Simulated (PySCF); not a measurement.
C₇H₉Cl

```xyz
17

C    -0.3583   -2.6284    1.9549
C     0.1267   -1.6329    1.2197
C    -0.7110   -0.6606    0.5566
C    -0.2531    0.3519   -0.1743
C    -0.9157    1.4530   -0.9572
C     0.4770    1.9102   -1.4322
C     1.1198    0.8244   -0.5552
Cl    2.1175   -0.3662   -1.4451
H     0.2820   -3.3435    2.4411
H    -1.4191   -2.7599    2.0939
H     1.1935   -1.5182    1.0887
H    -1.7811   -0.7807    0.6728
H    -1.4448    2.1778   -0.3392
H    -1.5860    1.1123   -1.7454
H     0.7541    2.9263   -1.1605
H     0.6504    1.7632   -2.4951
H     1.7410    1.1834    0.2665
```

Geometry: GFN2-xTB.

These are results of PySCF 2.14.0, PBE0/pcSseg-1, SCF density, gas phase, non-relativistic, not measurements.

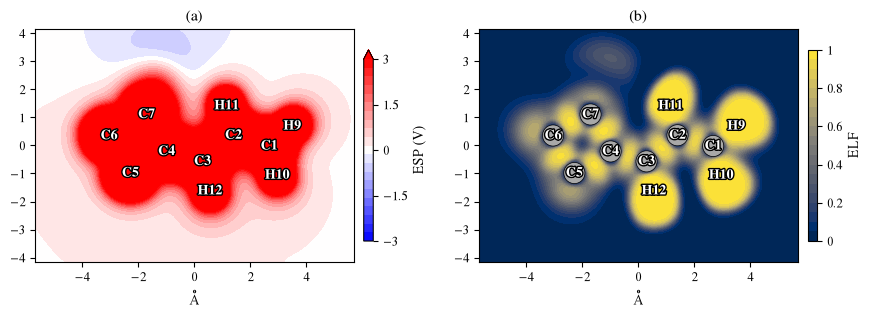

Figure 1. (a) electrostatic potential; (b) electron localisation function on the plane of atoms C1, C2 and H11. Grey discs cover the atomic cores in the ELF map.

What does the map show?

- Atoms in the plane: C and H.
- C–C (1.33 Å): the ELF peaks at about 0.95 between the atoms (a multiple bond).
- C–H (1.08 Å): the ELF climbs to about 1 towards the hydrogen, as it does in any bond to H (an ordinary covalent bond to hydrogen).
- C–C (1.44 Å): the ELF peaks at about 0.95 between the atoms; localised, covalent bonding.
- C–C (1.50 Å): the ELF peaks at about 0.95 between the atoms, as expected for localised, covalent bonding.
- In this plane, outside the dense part of the molecule, the potential is most negative (−0.5 V) near Cl8, which lies off the plane.

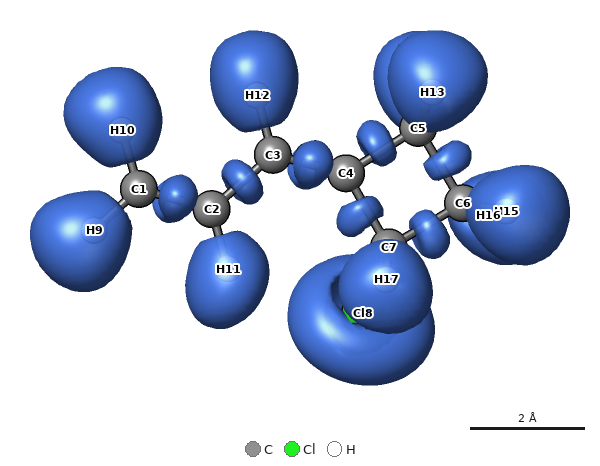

Figure 2. Isosurface of the electron localisation function at 0.8 (blue), seen across its widest extent. Core shells and regions of very low density are left out.

Where are the electrons localised?

The surface consists of seven regions between bonded C–C atoms (shared pairs), one region between bonded C–Cl atoms (shared pairs), nine regions around hydrogen nuclei and one ring or bowl of non-bonding electrons around Cl. Profiles from the grid: C–Cl (1.79 Å): the ELF peaks at about 0.90 between the atoms: a covalent bond.

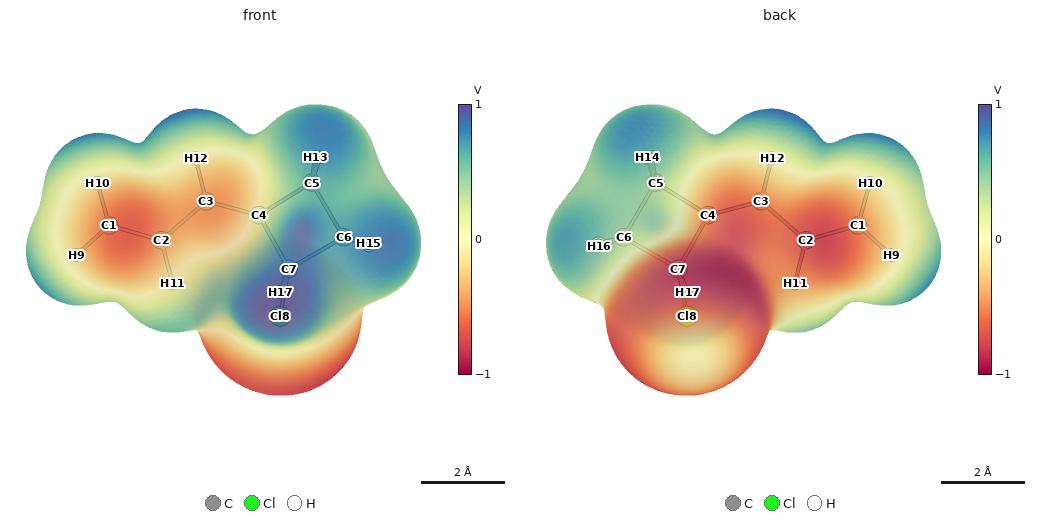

Figure 3. The electrostatic potential painted on the density surface at 0.002 e/bohr³, seen from the front and from behind; the colour scale runs from red (negative) to blue (positive).

Which sites attract a positive test charge, and which a negative one?

A positive charge is drawn to the negative regions and a negative charge to the positive ones. The most negative region (about −0.9 V, or −21 kcal/mol for a unit charge) lies over Cl8, the most positive (about +1.0 V, or +23 kcal/mol for a unit charge) over C6, C7 and H17.

Run time: the PBE0/pcSseg-1 NMR shielding run behind this (17 atoms in its input) took 56 s on one thread (processor not recorded).
